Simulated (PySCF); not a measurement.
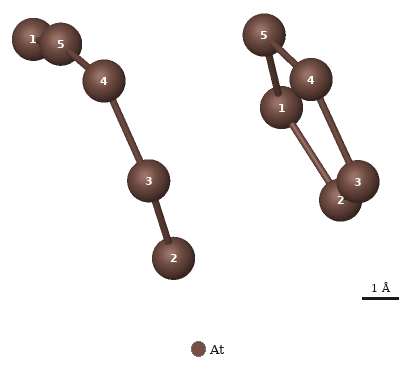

Two geometries of At$_{5}$ (charge +1, multiplicity 3), drawn at one scale. One is the start of a relaxation, the other its converged end. The picture is a ball-and-stick view, seen from a free direction.

Computed with UKS B3LYP, At def2-SVP with ECP60; non-relativistic Hamiltonian with scalar-relativistic core potentials; density fitting (PySCF). 

Which of the two is the end point?

The left one is the relaxed one. At1 moves most after the best rigid fit: 2.33 Å. Among the contacts that change: At1–At2 3.326 → 7.880 Å, At2–At3 3.227 → 2.964 Å, At1–At5 3.227 → 2.975 Å, At4–At5 3.279 → 3.223 Å. Bonds break: At1–At2 (3.33 → 7.88 Å). Among the angles between lasting bonds that change: At1–At5–At4 108.9° → 161.7°, At2–At3–At4 108.9° → 157.1°, At3–At4–At5 107.1° → 100.3°. After 27 geometry steps the energy has fallen by 23.9 kcal/mol. The largest force component goes from 0.25 to 0.017 eV/Å. The run took 5.4 min on 4 threads of Intel(R) Xeon(R) Platinum 8375C CPU @ 2.90GHz (Ice Lake), on a shared host, peak memory 1.2 GiB.
